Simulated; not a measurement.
Input of the run:

```
crystal:
  lattice:
    - [4.0564733084, 0.0, 0.0]
    - [-2.0282366542, 5.0937030828, 0.0]
    - [0.0, 0.0, 23.4794353297]
  atoms:
    - { symbol: Si, position: [0.4581181406, 0.9173760813, 0.3164471057] }
    - { symbol: Lu, position: [0.7637586807, 0.5286064231, 0.3450905764] }
    - { symbol: Si, position: [0.059874648, 0.1209678216, 0.3429953082] }
    - { symbol: Si, position: [0.1838596716, 0.3681155319, 0.4297429567] }
    - { symbol: Lu, position: [0.478942265, 0.9584653583, 0.445993249] }
    - { symbol: Si, position: [0.771565438, 0.543372579, 0.4624020361] }
    - { symbol: Si, position: [0.9175697593, 0.8348984486, 0.5375980059] }
    - { symbol: Lu, position: [0.2101932393, 0.4198051787, 0.5540068043] }
    - { symbol: Si, position: [0.5052752505, 0.0101548717, 0.5702570343] }
    - { symbol: Si, position: [0.6292605997, 0.2573026154, 0.6570046763] }
    - { symbol: Lu, position: [0.9253767679, 0.8496642251, 0.6549093927] }
    - { symbol: Si, position: [0.2310172425, 0.4608942709, 0.6835528544] }
basis:
  ecutwfc: 420
kpoints:
  mp_grid: { grid: [9, 7, 1] }
  band_path:
    path: [[0.5, 0, 0], [0, 0, 0], [0, 0.5, 0], [0.5, 0.5, 0], [0, 0, 0]]
    npoints: 12
hamiltonian:
  xc: pbesol
scf:
  occupations: { method: gaussian, width: 0.1 }
  n_extra_bands: 50
output:
  forces: true
  eigenvalues: true
  hubbard: { sites: [{ species: Lu, l: f }] }
  populations: true
  fatbands: true
  write_density: true
  write_potential: true
  elf: true
  volumetric_format: npy
efield:
  axis: 3
  dipole_correction: true
  ramp_width: 0.04
```

Run as:
```bash
dft run input.yaml --threads 2 --pin off --max-ram 5632MiB --backend cpu --events-out ev --progress --plain --runs-dir out
```

What does the potential across the slab give for the work function?

The work function is 4.17 eV, the same on both faces. The two vacuum levels agree, so the slab has no net dipole along its normal. The outermost atoms are 8.6 Å apart, which leaves 14.9 Å of vacuum in a cell 23.5 Å high.

Spin-orbit coupling is left out, which matters for Lu.

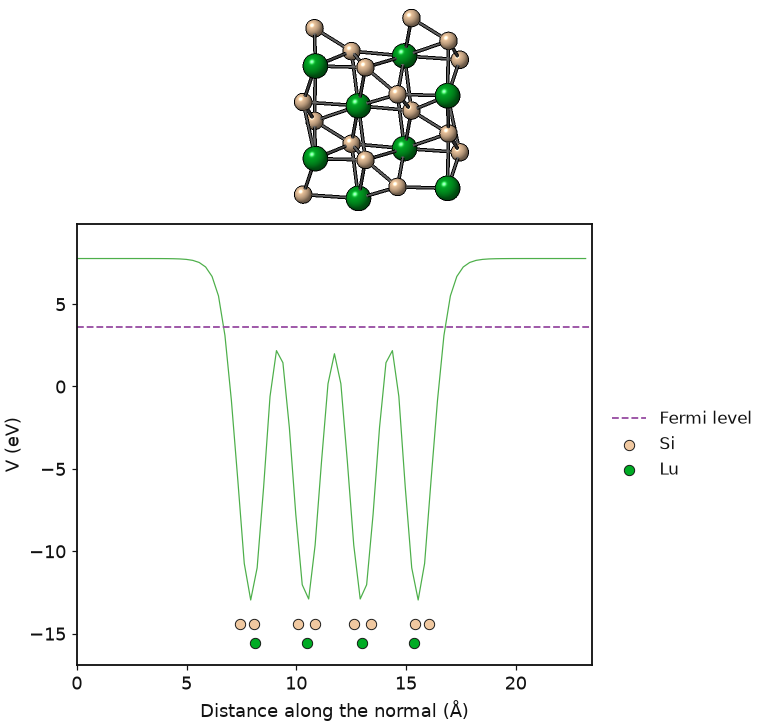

Plane-averaged electrostatic potential energy of an electron across the slab; circles at the bottom mark the heights of the atoms. The structure is drawn too.

Cost: the PBEsol single point behind this (12 atoms in its input) took 8.2 min of wall time on 2 threads of Arm Neoverse V1, with a peak memory of 2.3 GiB. The host was shared with other jobs. The program was a development build.
